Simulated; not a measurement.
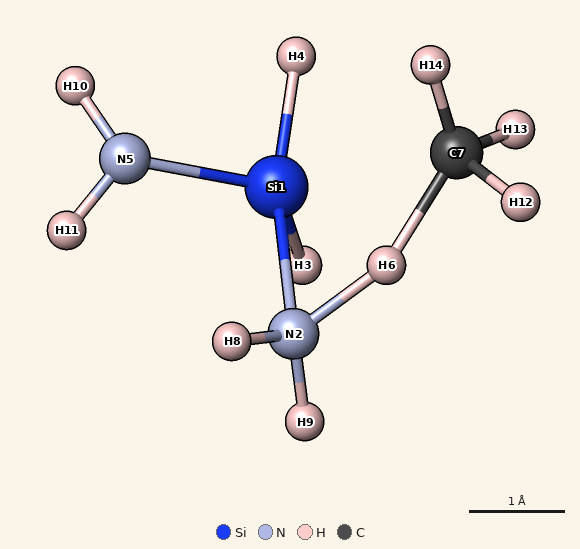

Starting structure of CH₁₀N₂Si. The picture is a ball-and-stick view, seen at a tilt.

The reaction that was planned forms Si1–C7, N2–H6 and breaks Si1–N2, H6–C7 (atoms numbered from 1 in input order).

Computed with RKS PBE0-D4/def2-SVP.

The input:
```yaml
crystal:
  periodic: [false, false, false]
  atoms:
    - {symbol: Si, position_ang: [-0.556100, 0.177800, 0.579500]}
    - {symbol: N, position_ang: [0.445700, -1.333600, -0.118600]}
    - {symbol: H, position_ang: [-1.758500, -0.654800, 0.745600]}
    - {symbol: H, position_ang: [-1.109500, 1.551100, 0.662800]}
    - {symbol: N, position_ang: [0.611600, 0.408900, 1.832900]}
    - {symbol: H, position_ang: [0.264200, -0.559700, -1.064300]}
    - {symbol: C, position_ang: [-0.197700, 0.656700, -1.606100]}
    - {symbol: H, position_ang: [1.410800, -1.430000, 0.174500]}
    - {symbol: H, position_ang: [0.028100, -2.257600, -0.121600]}
    - {symbol: H, position_ang: [0.460400, 1.140400, 2.504800]}
    - {symbol: H, position_ang: [1.079300, -0.372100, 2.260500]}
    - {symbol: H, position_ang: [0.181200, 0.183600, -2.523500]}
    - {symbol: H, position_ang: [-1.227300, 0.913800, -1.829900]}
    - {symbol: H, position_ang: [0.367700, 1.575500, -1.496500]}
basis:
  gaussian: {orbitals: def2-SVP}
hamiltonian: {xc: pbe0, dispersion: d4}
relax: {f_tol: 0.04, max_steps: 150, escape_saddle: false, constraints: [{distance: [0, 6]}, {distance: [1, 5]}, {distance: [0, 1]}, {distance: [5, 6]}]}
```

Run as
```bash
dft run in.yaml --threads 8 --pin off --events-out ev --progress --plain --max-ram 19148MiB
```

### Predict the outcome.

After 5 accepted moves (8 points after the start) the energy has fallen by 0.096 eV. The largest force component left free by the constraints goes from 0.6 to 0.0074 eV/Å. The line search rejected the trial steps at points 3, 5, 7 of the run, counted from 0. The largest moves after the best rigid fit, 0.13 Å, are those of H3 and N5. Largest moves by element: H 0.13 Å, N 0.12 Å, Si 0.04 Å, C 0.03 Å. Among the contacts that change: Si1–H4 1.483 → 1.516 Å, Si1–H3 1.472 → 1.505 Å, C7–H13 1.085 → 1.102 Å, C7–H12 1.100 → 1.109 Å. Bond angles that change, for instance: Si1–N5–H11 121.2° → 124.8°, Si1–N2–H6 73.3° → 69.8°, H8–N2–H9 107.8° → 110.4°.

Step by step:

```
step  E − E(0), eV  largest force component, eV/Å      note
   0        0.0000                         0.6042          
   1       -0.0789                         0.1583          
   2       -0.0902                         0.0929          
   3       -0.0881                         0.2029  rejected
   4       -0.0934                         0.0569          
   5       -0.0918                         0.1343  rejected
   6       -0.0961                         0.0459          
   7       -0.0954                         0.0682  rejected
   8       -0.0964                         0.0074
```

Final geometry:

```xyz
14

Si   -0.5185    0.1732    0.5802
N     0.4918   -1.3324   -0.1182
H    -1.7772   -0.6503    0.6219
H    -1.0613    1.5870    0.6430
N     0.5517    0.3589    1.9299
H     0.2224   -0.5407   -1.0274
C    -0.2255    0.6604   -1.6133
H     1.4868   -1.4170    0.0874
H     0.0469   -2.2491   -0.1061
H     0.4662    1.1693    2.5313
H     1.0806   -0.3916    2.3562
H     0.1066    0.1010   -2.5118
H    -1.2660    0.9625   -1.8122
H     0.3955    1.5687   -1.5606
```

After the run, drawn alike:

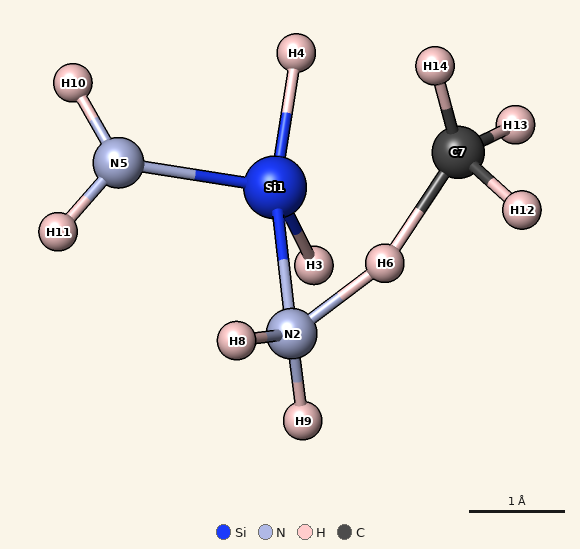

Cost: the PBE0-D4/def2-SVP run behind this (14 atoms in its input) took 9.5 s on 8 threads of Arm Neoverse V1. The host was shared, so the time is rough. The program was a development build.
